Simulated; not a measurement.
# Into the barrier: Hf/Li₂O/Hf

The density of states of Hf/Li₂O/Hf, layer by layer along the current (PBE). Dotted lines bound the barrier, the dashed one is the Fermi level; the scale's end colour stands for higher values too. The parts are Hf hcp (0001), Li2O fluorite (111) and Hf hcp (0001). To fit on one net, parts of the stack are strained in the plane by up to 2.3 %. Spin–orbit coupling is left out. The stack stands between vacuum, so its outermost layers are free surfaces.

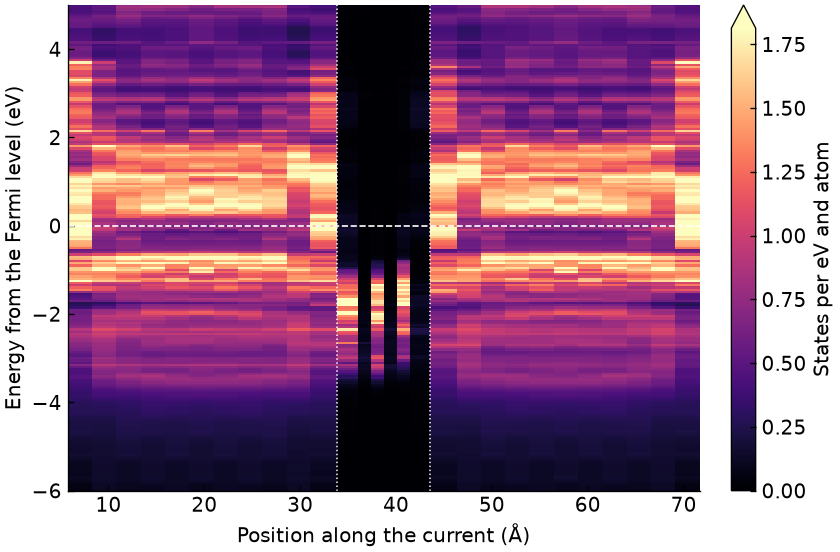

Within 0.15 eV of the Fermi level the layers inside the left electrode have about 0.72 states per eV and atom and those inside the right one about 0.73; the barrier's first layer has 0.13 (Li/O), its last one 0.083 (Li), and those between them 0.0026 to 0.0045 (Li) and 0.018 to 0.085 (Li/O). States of a metal reach a little way into an insulator beside it; here few of them are left in the middle.

Unless a measurement is named, the values are calculated.

Run time: 11 min on 4 threads of Arm Neoverse V1, shared host (SCF, transmission and DOS, PBE, Li6Hf22O3, 31 atoms, k-mesh 12×12×1, cutoff 420 eV).
